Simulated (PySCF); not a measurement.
```xyz
21

C     3.5950    0.7957   -0.1219
C     2.9190   -0.1695    0.8434
O     1.5440   -0.2379    0.6094
Al   -0.0642   -0.2194    0.2714
C    -1.4052   -1.7032    0.0867
C    -2.6686   -0.8434    0.2351
C    -2.5324    0.4845   -0.5300
C    -1.3418    1.3043   -0.0145
H     3.1533    1.7843   -0.0214
H     3.4529    0.4560   -1.1454
H     4.6592    0.8539    0.0919
H     3.3482   -1.1721    0.7298
H     3.0827    0.1617    1.8762
H    -1.4143   -2.1973   -0.8908
H    -1.4010   -2.5055    0.8291
H    -3.5571   -1.3736   -0.1220
H    -2.8237   -0.6110    1.2927
H    -2.3802    0.2525   -1.5876
H    -3.4692    1.0444   -0.4449
H    -1.6308    1.8305    0.9018
H    -1.0747    2.0820   -0.7347
```

Geometry: GFN2-xTB.

Computed with PBE0/pcSseg-1, SCF density, gas phase, non-relativistic in PySCF.

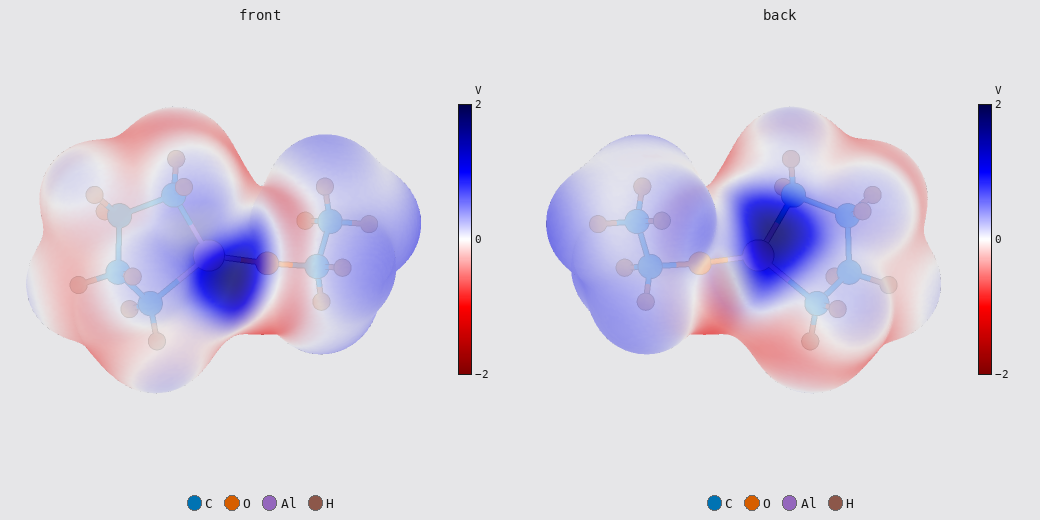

C$_{6}$H$_{13}$AlO (SMILES CC[O][Al]1[CH2]CC[CH2]1). The electrostatic potential painted on the density surface at 0.001 e/bohr³, seen from the front and from behind; red is negative and blue positive.

**Where is the surface potential most negative and most positive?**

The most negative region (about −0.6 V) lies over O3, the most positive (about +1.7 V) over Al4.

The PBE0/pcSseg-1 NMR shielding run behind this (21 atoms in its input) needed 78 s of wall time on one thread of Arm Neoverse N1, with a peak memory of 0.94 GiB. The host was shared, so the time is rough.
